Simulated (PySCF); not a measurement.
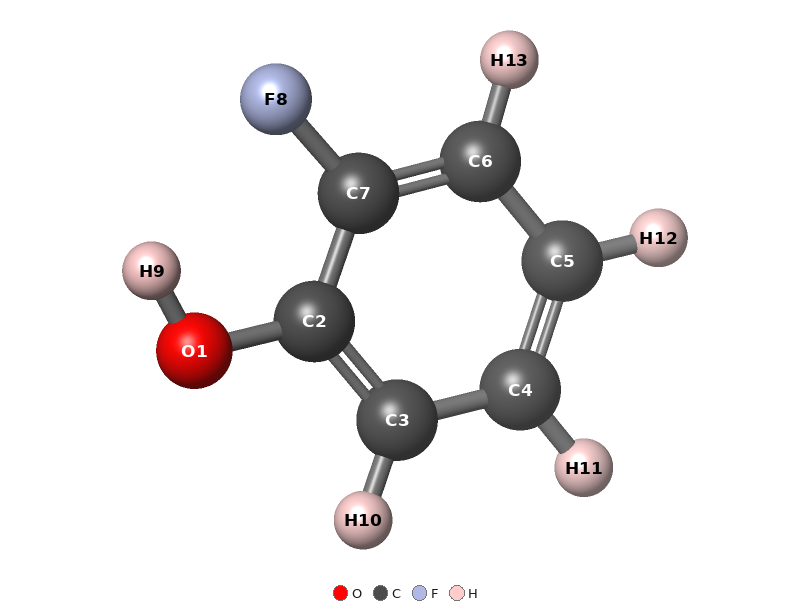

The computed structure is the end point of a PBE0-D3(BJ)/def2-TZVP optimisation. No frequency run is at hand to confirm it as a minimum. Method: GIAO ωB97X-D/pcSseg-2 NMR shielding, non-relativistic, gas phase (PySCF 2.14.0), and the same with a continuum solvent (IEF-PCM, Bondi radii x 1.2, gas-phase geometry).

How do dipole (D), HOMO–LUMO gap (eV), σ(H9) (ppm), σ(O1) (ppm), σ(H13) (ppm) change in chloroform (ε = 4.7)?

| medium | dipole (D) | HOMO–LUMO gap (eV) | σ(H9) (ppm) | σ(O1) (ppm) | σ(H13) (ppm) |
| --- | --- | --- | --- | --- | --- |
| gas phase | 0.81 | 9.83 | 26.63 | 240.5 | 24.26 |
| chloroform | 0.99 | 9.85 | 26.08 | 243.2 | 24.04 |

Of two timed runs behind this (wB97X-D/pcSseg-2 NMR shielding; inputs of 13 atoms), the shorter took 82 s of wall time and the longer 84 s, on one thread of Arm Neoverse V1. The hosts were shared, so the times are rough.
